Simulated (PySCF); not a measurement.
## Electronic structure of C2H3N in real space

```xyz
6

C    -0.4867    0.0048   -0.0160
C     0.9658   -0.0093    0.0100
N     2.1225   -0.0204    0.0307
H    -0.8610   -0.7594   -0.7119
H    -0.8861   -0.2044    0.9865
H    -0.8507    0.9890   -0.3431
```

Geometry: PBE0-D3(BJ)/ma-def2-SVP.

Theory: DFT single point, gas phase, functional PBE0 in PySCF.

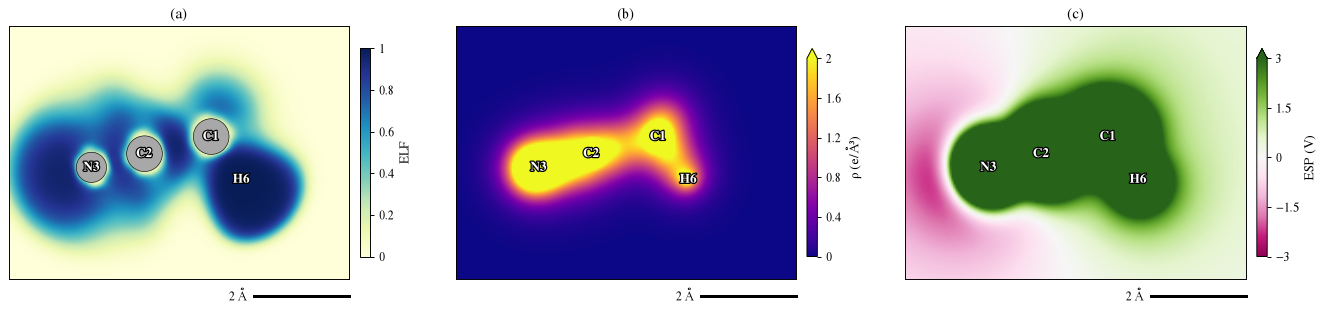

Figure 1. (a) electron localisation function; (b) electron density; (c) molecular electrostatic potential on the plane of atoms C2, C1 and H6. Grey discs cover the atomic cores in the ELF map.

Interpret the plot.

- Atoms in the plane: C, N and H.
- C–N (1.16 Å): ρ is about 3.6 e/Å³ halfway; the ELF peaks at about 0.85 between the atoms; a multiple bond.
- C–C (1.45 Å): the density is about 1.8 e/Å³ at the midpoint; the ELF peaks at about 0.95 between the atoms; a covalent bond.
- C–H (1.10 Å): the density is about 2 e/Å³ at the midpoint; the ELF climbs to about 1 towards the hydrogen, as it does in any bond to H; a covalent bond by its length.
- The ELF also peaks beside N3, away from the bonds: lone-pair regions.
- Outside the dense part of the molecule the potential is most negative (−2.2 V) near N3.

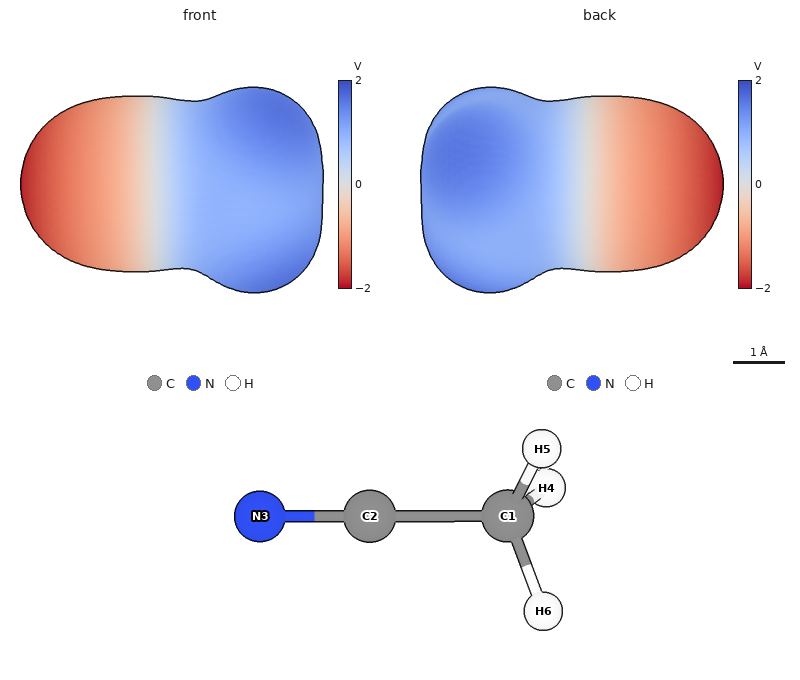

Figure 2. The molecular electrostatic potential painted on the density surface at 0.002 e/bohr³, seen from the front and from behind; red is negative and blue positive. The bare structure is drawn below in the same view.

Which sites attract a positive test charge, and which a negative one?

A positive charge is drawn to the negative regions and a negative charge to the positive ones. The most negative region (about −1.9 V) lies over N3, the most positive (about +1.6 V) over H4, H5 and H6. N3 is the likeliest acceptor of a hydrogen bond.

How polar is the molecule by this calculation?

Its dipole moment is 4.06 D.

The PySCF run behind this (6 atoms in its input) needed 2.9 s of wall time on one thread of Arm Neoverse V1, with a peak memory of 0.45 GiB. The host was shared, so the time is rough.
